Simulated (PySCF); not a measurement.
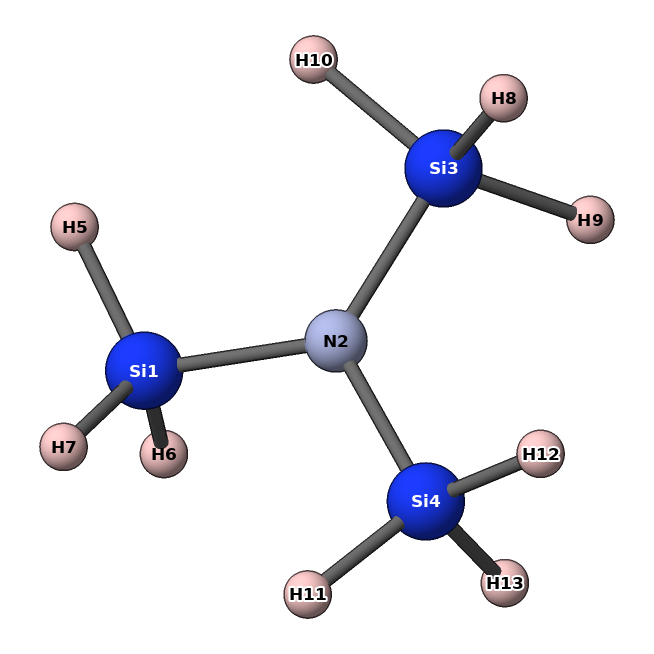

The questions are on isotropic NMR shieldings of the Si atoms. Geometry: a distorted geometry made from a computed GFN2-xTB structure, not a minimum. Method: GIAO PBE0/pcSseg-1 NMR shielding, non-relativistic, gas phase (PySCF 2.14.0).

Give the isotropic NMR shieldings of the Si atoms atom by atom.

```json
{"atom": "Si1", "σ (ppm)": "379.9"}
{"atom": "Si3", "σ (ppm)": "380.9"}
{"atom": "Si4", "σ (ppm)": "391.9"}
```

Timing: the PBE0/pcSseg-1 NMR shielding run behind this (13 atoms in its input) took 12 s of wall time on one thread (processor not recorded).
